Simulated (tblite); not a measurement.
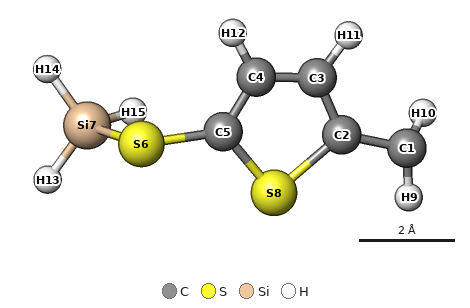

Fig. 1: The starting structure (ball-and-stick view, seen at a tilt; atoms are numbered from 1 in the order of the input).

## C$_{5}$H$_{7}$S$_{2}$Si: geometry relaxation

The run: geometry relaxation of C$_{5}$H$_{7}$S$_{2}$Si, multiplicity 2. Method and program: GFN2-xTB geometry optimisation, gas phase (tblite 0.8.0).

It belongs to a series of runs on one base structure; here: X = H replaced by SSiH3.

Input file
```
{"job": {"kind": "relax", "xc": "GFN2-xTB", "basis": "xTB"}, "charge": 0, "multiplicity": 2}
C     -3.384700    -0.628100    -0.439400
C     -2.031600    -0.054100    -0.317800
C     -1.513900     0.674700     0.728900
C     -0.248800     1.094700     0.615100
C      0.435100     0.732000    -0.492200
S      2.129400     1.141200    -0.892400
Si     3.367100    -0.427100    -0.112200
S     -0.628900    -0.222400    -1.561700
H     -3.420000    -1.291800    -1.338400
H     -3.671800    -1.171000     0.473000
H     -2.163300     0.916400     1.603300
H      0.244100     1.689100     1.418100
H      4.197300    -1.001000    -1.160100
H      4.223700     0.007700     0.989000
H      2.461700    -1.452300     0.464800
```

The first line tells a small driver script what to run in tblite; the rest is the geometry in Å.

Machine: 1 CPU thread, shared host.

Command:
```bash
OMP_NUM_THREADS=1 python <driver script> task.json out
```

Log
```
step      E/eV     max force
  0    -609.80835    4.375
  1    -610.25368    2.646
  2    -610.46465    1.695
  3    -610.67948    0.727
  4    -610.75448    0.875
  5    -610.80406    0.656
  6    -610.83013    0.398
  7    -610.85167    0.339
  8    -610.86831    0.420
  9    -610.88687    0.457
 10    -610.90501    0.374
 11    -610.92080    0.332
 12    -610.93339    0.343
 13    -610.94573    0.362
 14    -610.95723    0.303
 15    -610.96561    0.269
 16    -610.97129    0.212
 17    -610.97653    0.198
 18    -610.98188    0.236
 19    -610.98621    0.192
 20    -610.98888    0.117
 21    -610.99031    0.079
 22    -610.99120    0.082
 23    -610.99212    0.086
 24    -610.99315    0.089
 25    -610.99425    0.082
 26    -610.99517    0.064
 27    -610.99584    0.061
 28    -610.99637    0.072
 29    -610.99685    0.068
 30    -610.99723    0.041
 31    -610.99751    0.037
 32    -610.99775    0.043
 33    -610.99798    0.052
 34    -610.99817    0.035
 35    -610.99828    0.020
 36    -610.99834    0.021
 37    -610.99840    0.030
 38    -610.99846    0.028
 39    -610.99851    0.016
 40    -610.99854    0.014
 41    -610.99857    0.015
 42    -610.99859    0.016
 43    -610.99863    0.016
 44    -610.99867    0.017
 45    -610.99872    0.017
 46    -610.99878    0.020
 47    -610.99884    0.020
 48    -610.99888    0.016
 49    -610.99891    0.017
 50    -610.99894    0.018
 51    -610.99900    0.024
 52    -610.99909    0.030
 53    -610.99920    0.035
 54    -610.99933    0.036
 55    -610.99948    0.030
 56    -610.99966    0.044
 57    -610.99988    0.048
 58    -611.00011    0.039
 59    -611.00035    0.043
 60    -611.00069    0.051
 61    -611.00134    0.090
 62    -611.00244    0.135
 63    -611.00379    0.148
 64    -611.00438    0.173
 65    -611.00578    0.081
 66    -611.00647    0.057
 67    -611.00722    0.078
 68    -611.00852    0.120
 69    -611.01016    0.107
 70    -611.01217    0.097
 71    -611.01338    0.057
 72    -611.01337    0.172
 73    -611.01479    0.064
 74    -611.01557    0.062
 75    -611.01921    0.179
 76    -611.02097    0.083
 77    -611.02280    0.070
 78    -611.02208    0.290
 79    -611.02588    0.065
 80    -611.02691    0.073
 81    -611.02591    0.246
 82    -611.02905    0.077
 83    -611.02996    0.075
 84    -611.03093    0.223
 85    -611.03347    0.073
 86    -611.03453    0.078
 87    -611.03745    0.233
 88    -611.04071    0.108
 89    -611.04338    0.109
 90    -611.04567    0.279
 91    -611.04938    0.141
 92    -611.05141    0.135
 93    -611.05321    0.362
 94    -611.05931    0.146
 95    -611.06330    0.147
 96    -611.07433    0.211
 97    -611.07808    0.159
 98    -611.08117    0.130
 99    -611.08633    0.162
100    -611.08838    0.174
101    -611.09162    0.154
102    -611.09387    0.198
103    -611.09609    0.225
104    -611.09853    0.116
105    -611.10199    0.112
106    -611.10374    0.103
107    -611.10531    0.097
108    -611.10653    0.095
109    -611.10760    0.113
110    -611.10850    0.051
111    -611.10927    0.064
112    -611.10957    0.071
113    -611.10983    0.065
114    -611.11034    0.044
115    -611.11090    0.046
116    -611.11192    0.066
117    -611.11280    0.079
118    -611.11352    0.074
119    -611.11428    0.076
120    -611.11522    0.083
121    -611.11660    0.090
122    -611.11848    0.155
123    -611.12157    0.183
124    -611.12583    0.181
125    -611.13108    0.142
126    -611.13261    0.101
127    -611.13427    0.081
128    -611.13462    0.090
129    -611.13571    0.071
130    -611.13668    0.071
131    -611.13755    0.082
132    -611.13832    0.074
133    -611.13896    0.052
134    -611.13983    0.070
135    -611.14038    0.052
136    -611.14073    0.057
137    -611.14102    0.041
138    -611.14130    0.036
139    -611.14153    0.036
140    -611.14170    0.034
141    -611.14181    0.017
142    -611.14188    0.018
143    -611.14193    0.018
144    -611.14199    0.023
145    -611.14204    0.024
146    -611.14211    0.027
147    -611.14218    0.028
148    -611.14226    0.029
149    -611.14235    0.018
150    -611.14242    0.020
151    -611.14250    0.027
152    -611.14257    0.032
153    -611.14266    0.032
154    -611.14277    0.028
155    -611.14294    0.032
156    -611.14321    0.042
157    -611.14345    0.041
158    -611.14372    0.058
159    -611.14393    0.078
160    -611.14430    0.048
161    -611.14453    0.042
162    -611.14475    0.039
163    -611.14495    0.042
164    -611.14510    0.023
165    -611.14517    0.016
166    -611.14519    0.011
167    -611.14520    0.006
```

Trajectory as extended XYZ (Å, eV, eV/Å), 7 of the 168 frames kept, from step=0 to step=167
```
15
Properties=species:S:1:pos:R:3:forces:R:3 step=0 energy=-609.80835
C    -3.3847   -0.6281   -0.4394    4.2100  -1.1270  -0.3810
C    -2.0316   -0.0541   -0.3178   -1.5570  -1.2310  -1.2720
C    -1.5139    0.6747    0.7289   -3.1130  -0.2420   1.3690
C    -0.2488    1.0947    0.6151    2.6580   1.7660   1.8170
C     0.4351    0.7320   -0.4922    0.3600  -0.9260  -1.4600
S     2.1294    1.1412   -0.8924   -0.8350   0.1040  -0.0610
Si    3.3671   -0.4271   -0.1122   -0.1530  -0.9680   0.6380
S    -0.6289   -0.2224   -1.5617   -0.8430   0.6470   1.2480
H    -3.4200   -1.2918   -1.3384   -0.5280   0.9080   0.6760
H    -3.6718   -1.1710    0.4730   -0.4250   0.9410  -0.4540
H    -2.1633    0.9164    1.6033    0.6410  -0.1960  -0.8210
H     0.2441    1.6891    1.4181   -0.3510  -0.4770  -0.7400
H     4.1973   -1.0010   -1.1601   -0.1170   0.1560  -0.1530
H     4.2237    0.0077    0.9890   -0.1030   0.2820  -0.1140
H     2.4617   -1.4523    0.4648    0.1550   0.3620  -0.2920
15
Properties=species:S:1:pos:R:3:forces:R:3 step=28 energy=-610.99637
C    -3.0918   -0.7884   -0.4624   -0.0020  -0.0070   0.0280
C    -1.9003   -0.1742   -0.2714   -0.0060   0.0120   0.0080
C    -1.4740    0.6157    0.8250    0.0120   0.0140  -0.0150
C    -0.1819    1.0839    0.7031    0.0170  -0.0150  -0.0050
C     0.4462    0.6888   -0.4635    0.0140  -0.0080   0.0060
S     2.0579    1.1300   -0.9720   -0.0300  -0.0270   0.0020
Si    3.2599   -0.4575   -0.1095   -0.0430   0.0280  -0.0080
S    -0.5941   -0.2843   -1.4619    0.0620   0.0090   0.0350
H    -3.2902   -1.3816   -1.3355    0.0070   0.0320  -0.0060
H    -3.8713   -0.6984    0.2717   -0.0150  -0.0090   0.0140
H    -2.1172    0.8200    1.6621    0.0060  -0.0270  -0.0290
H     0.3209    1.6934    1.4347   -0.0270  -0.0020  -0.0290
H     4.0662   -0.9624   -1.2088    0.0150   0.0150   0.0090
H     4.0339    0.1693    0.9528    0.0250  -0.0100  -0.0020
H     2.3314   -1.4463    0.4136   -0.0350  -0.0040  -0.0080
15
Properties=species:S:1:pos:R:3:forces:R:3 step=56 energy=-610.99966
C    -3.0716   -0.7991   -0.4482   -0.0070  -0.0130  -0.0140
C    -1.8767   -0.1905   -0.2619   -0.0320  -0.0040   0.0090
C    -1.4626    0.6168    0.8253    0.0140   0.0040  -0.0110
C    -0.1812    1.1087    0.6950    0.0060  -0.0080  -0.0240
C     0.4546    0.7012   -0.4620    0.0100  -0.0010  -0.0220
S     2.0634    1.1507   -0.9668    0.0000  -0.0190  -0.0010
Si    3.2316   -0.4639   -0.1132   -0.0150  -0.0120  -0.0030
S    -0.5633   -0.3114   -1.4434    0.0160   0.0250   0.0330
H    -3.2814   -1.3790   -1.3271    0.0170  -0.0100  -0.0010
H    -3.8492   -0.7052    0.2876   -0.0090   0.0020   0.0120
H    -2.1109    0.8112    1.6592   -0.0110   0.0170   0.0070
H     0.3077    1.7516    1.4049   -0.0070   0.0000   0.0300
H     4.0738   -0.9334   -1.2001    0.0220   0.0070  -0.0090
H     3.9824    0.1182    0.9913   -0.0050  -0.0110   0.0020
H     2.2790   -1.4680    0.3375    0.0000   0.0240  -0.0060
15
Properties=species:S:1:pos:R:3:forces:R:3 step=84 energy=-611.03093
C    -2.8571   -0.9672   -0.2666   -0.0230  -0.0120  -0.0060
C    -1.7716   -0.1669   -0.1595    0.0120   0.0090   0.0420
C    -1.4901    0.8587    0.7764   -0.0700   0.0290  -0.0020
C    -0.2314    1.4067    0.6461    0.0220  -0.0830  -0.0070
C     0.5087    0.8470   -0.3783    0.0110   0.0170   0.0240
S     2.1479    1.2500   -0.7925    0.0600  -0.0270  -0.0410
Si    3.0572   -0.6466   -0.2681    0.0310  -0.1010   0.0590
S    -0.3894   -0.3637   -1.2494   -0.0070   0.0640   0.0530
H    -2.9119   -1.7103   -1.0408   -0.0560  -0.0170   0.0320
H    -3.6765   -0.8934    0.4256    0.0070   0.0590  -0.0460
H    -2.2132    1.1721    1.5064   -0.0080  -0.0550   0.0320
H     0.1844    2.1605    1.2934   -0.0600   0.0160  -0.0760
H     4.3445   -0.5921   -0.9500   -0.1050   0.0170   0.1030
H     3.1238   -0.6457    1.2005    0.0290  -0.0400  -0.2170
H     2.1703   -1.7012   -0.7651    0.1550   0.1250   0.0510
15
Properties=species:S:1:pos:R:3:forces:R:3 step=111 energy=-611.10927
C    -2.9208   -0.9495   -0.1683    0.0330  -0.0330  -0.0440
C    -1.7946   -0.2136   -0.0265    0.0080  -0.0010  -0.0030
C    -1.5860    0.9551    0.7458    0.0030   0.0120  -0.0200
C    -0.3162    1.4792    0.6350   -0.0150   0.0010   0.0220
C     0.5248    0.7476   -0.1834    0.0020   0.0120  -0.0200
S     2.1603    1.1851   -0.5656   -0.0040  -0.0120   0.0210
Si    3.1831   -0.7188   -0.4277   -0.0030   0.0030  -0.0530
S    -0.2923   -0.6257   -0.8774    0.0090  -0.0080   0.0190
H    -2.9546   -1.8147   -0.8056    0.0070   0.0280   0.0430
H    -3.8200   -0.6691    0.3477   -0.0200   0.0000   0.0190
H    -2.3643    1.3759    1.3558   -0.0110  -0.0120  -0.0250
H     0.0282    2.3644    1.1384   -0.0030   0.0210   0.0160
H     4.5586   -0.2666   -0.5469    0.0020  -0.0360   0.0000
H     2.8501   -1.2684    0.8796   -0.0070  -0.0110  -0.0110
H     2.7394   -1.5729   -1.5228   -0.0020   0.0380   0.0360
15
Properties=species:S:1:pos:R:3:forces:R:3 step=139 energy=-611.14153
C    -2.8193   -1.0241   -0.0667    0.0090  -0.0010  -0.0010
C    -1.7386   -0.2213    0.0606    0.0060  -0.0150  -0.0240
C    -1.6491    1.0754    0.6198    0.0220   0.0050  -0.0120
C    -0.3778    1.6075    0.6072    0.0110   0.0200   0.0080
C     0.5745    0.7712    0.0510    0.0310  -0.0030  -0.0060
S     2.2603    1.1498   -0.0961   -0.0230   0.0160   0.0130
Si    3.1306   -0.7764   -0.5622   -0.0150  -0.0060   0.0040
S    -0.1306   -0.7200   -0.5041   -0.0260  -0.0150   0.0190
H    -2.7493   -1.9974   -0.5136   -0.0030  -0.0150  -0.0080
H    -3.7813   -0.6995    0.2846   -0.0100   0.0090  -0.0010
H    -2.5134    1.5749    1.0145   -0.0250   0.0120   0.0210
H    -0.1136    2.5753    0.9949   -0.0070   0.0020   0.0020
H     4.5423   -0.4489   -0.4730    0.0150  -0.0010  -0.0170
H     2.6761   -1.7092    0.4576    0.0100  -0.0060   0.0200
H     2.6848   -1.1495   -1.8964    0.0050  -0.0020  -0.0180
15
Properties=species:S:1:pos:R:3:forces:R:3 step=167 energy=-611.14520
C    -2.8255   -1.0215   -0.0803    0.0010  -0.0020  -0.0030
C    -1.7386   -0.2357    0.0935   -0.0030   0.0000   0.0030
C    -1.6661    1.0972    0.5646    0.0010  -0.0020   0.0000
C    -0.3863    1.6049    0.6257    0.0000   0.0000  -0.0020
C     0.5904    0.7146    0.2125   -0.0020   0.0020   0.0000
S     2.2880    1.0634    0.1816    0.0020   0.0040  -0.0010
Si    3.1386   -0.7623   -0.6111    0.0030   0.0000   0.0030
S    -0.0991   -0.8095   -0.2704    0.0030  -0.0020   0.0010
H    -2.7443   -2.0272   -0.4478    0.0020   0.0020   0.0000
H    -3.8063   -0.6479    0.1509   -0.0010   0.0000  -0.0020
H    -2.5505    1.6399    0.8428   -0.0020   0.0050   0.0030
H    -0.1351    2.5965    0.9577   -0.0030   0.0000   0.0020
H     4.5477   -0.4084   -0.6166   -0.0010  -0.0010   0.0010
H     2.8044   -1.8349    0.3147    0.0030  -0.0020  -0.0040
H     2.5784   -0.9611   -1.9398   -0.0030  -0.0040  -0.0010
```

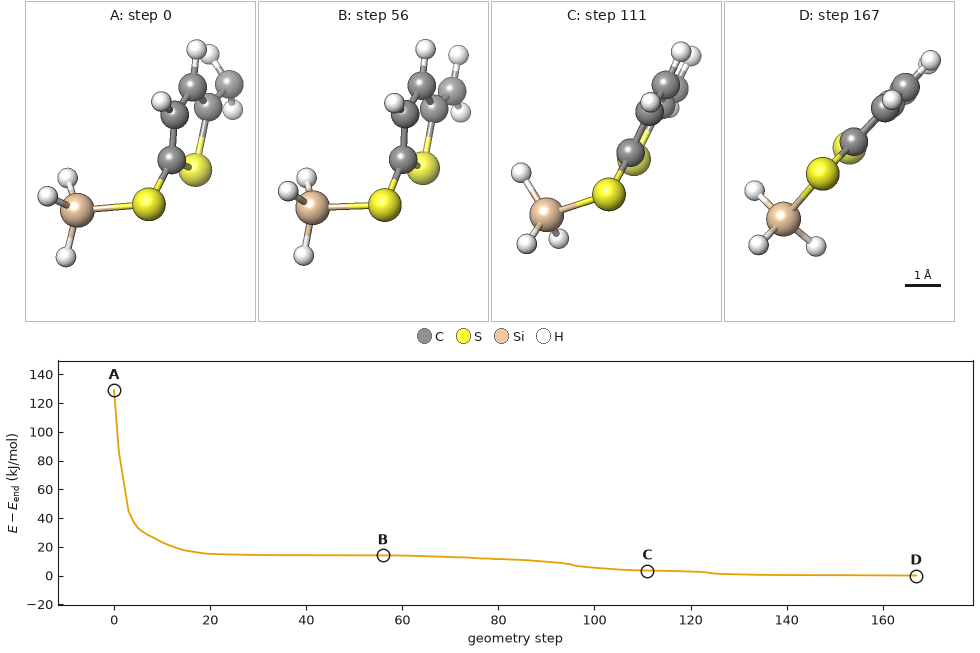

Fig. 2: Frames of the relaxation (ball-and-stick view, seen at a tilt) above the curves, on which the letters mark them (steps are counted from 0).

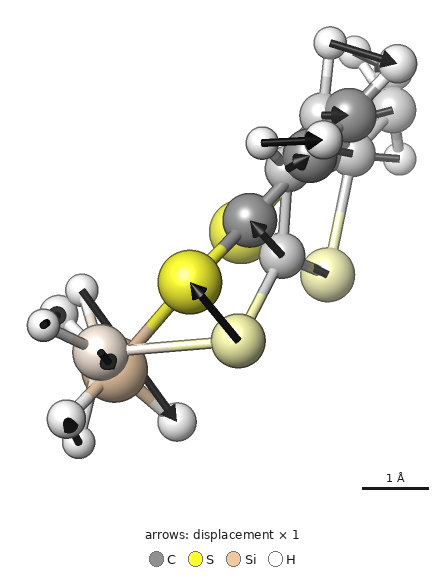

Fig. 3: Start (faint) and end (solid) with the displacements as black arrows, at true length (ball-and-stick view, seen at a tilt). The two geometries are laid on each other by the best rigid fit. The energy falls by 129.0 kJ/mol in 167 geometry steps. Largest force component: 4.2 eV/Å at the start, 0.005 eV/Å at the end. The largest move after the best rigid fit is that of H15, 2.47 Å. By element the largest moves are H 2.47 Å, S 1.47 Å, C 0.78 Å, Si 0.55 Å. Among the contacts that change: C1–C2 1.475 → 1.352 Å, C2–S8 1.882 → 1.775 Å, C5–S6 1.788 → 1.733 Å, C1–H9 1.118 → 1.074 Å. Among the angles that change: C2–C1–H9 109.0° → 121.8°, S6–Si7–H13 110.8° → 100.2°, C2–C1–H10 111.3° → 120.3°. (Atoms are counted from 1 in the order of the input.)

Key numbers

- outcome: converged
- total energy: −611.1452 eV
- wall time: 4.9 s
- peak memory: 0.18 GiB

Hardware used: one thread of AMD EPYC. The machine was shared with other jobs.
